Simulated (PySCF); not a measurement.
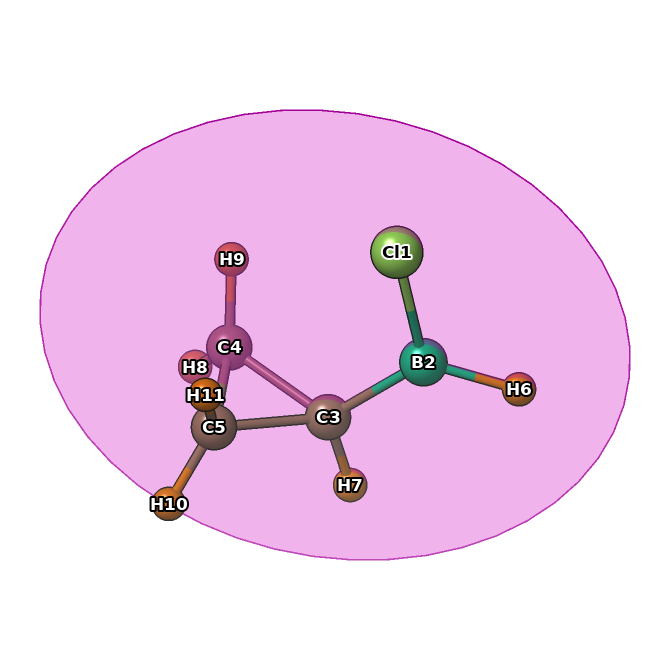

A disc through the centre of mass is drawn in. Depth is shown by fading: the farther an atom, the more it takes the colour of the background. The computed structure is the end point of a PBE0-D3(BJ)/def2-SVP optimisation. No frequency run is at hand to confirm it as a minimum.

Question: Is the plane of the disc a mirror plane of the structure?

Answer: Yes. The reflection leaves Cl1, B2, C3, H6, H7 in place and moves C4 ↔ C5; H8 ↔ H10; H9 ↔ H11. The point group is Cs.

The PBE0-D3(BJ)/def2-SVP geometry optimisation behind this (11 atoms in its input) took 22 s (wall time) on one thread of Arm Neoverse V1, with a peak memory of 0.43 GiB. The host was shared with other jobs, which can slow a run.
